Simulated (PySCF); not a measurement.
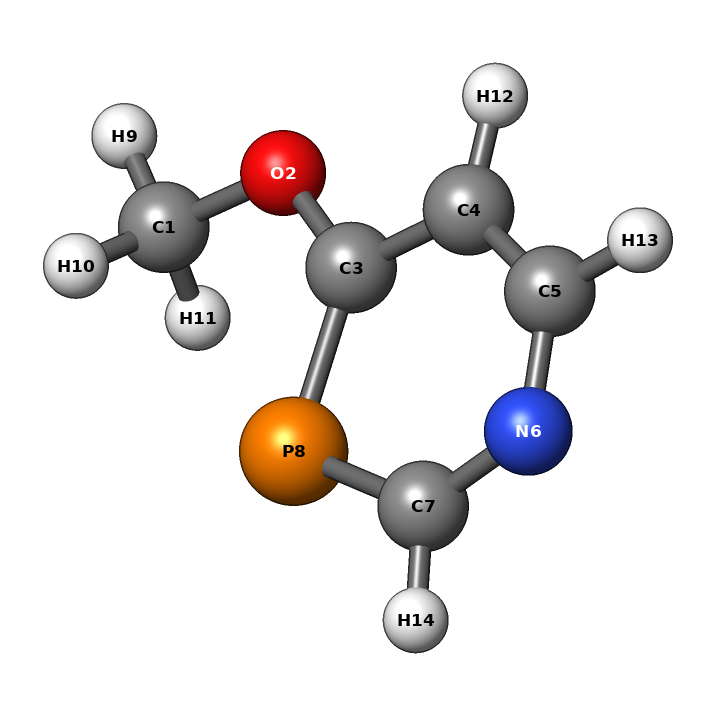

Every bond is drawn as one stick. The computed structure is the end point of a GFN2-xTB optimisation. No frequency run is at hand to confirm it as a minimum. Level of theory: PBE0/pcSseg-1 (PySCF 2.14.0).

List the Mayer bond orders of C1–O2, C1–H9, C1–H10, O2–C3, C3–C4, C3–P8, C4–C5, C4–H12, C5–N6, C5–H13, N6–C7, C7–P8, C7–H14 (one bond of each equivalent set).

| bond | Mayer order | length (Å) |
| --- | --- | --- |
| C1–O2 | 0.89 | 1.406 |
| C1–H9 | 0.97 | 1.088 |
| C1–H10 | 0.95 | 1.096 |
| O2–C3 | 1.04 | 1.350 |
| C3–C4 | 1.36 | 1.392 |
| C3–P8 | 1.22 | 1.761 |
| C4–C5 | 1.44 | 1.381 |
| C4–H12 | 0.96 | 1.080 |
| C5–N6 | 1.44 | 1.324 |
| C5–H13 | 0.97 | 1.083 |
| N6–C7 | 1.50 | 1.306 |
| C7–P8 | 1.30 | 1.745 |
| C7–H14 | 0.95 | 1.087 |

The geometry is semi-empirical. Around P such bond lengths and angles can be off by a tenth of an ångström or more and by several degrees, and values that hang on the shape move with them.

Timing: the PBE0/pcSseg-1 NMR shielding run behind this (14 atoms in its input) took 23 s of wall time on one thread of Arm Neoverse V1, with a peak memory of 0.72 GiB. The host was shared, so the time is rough.
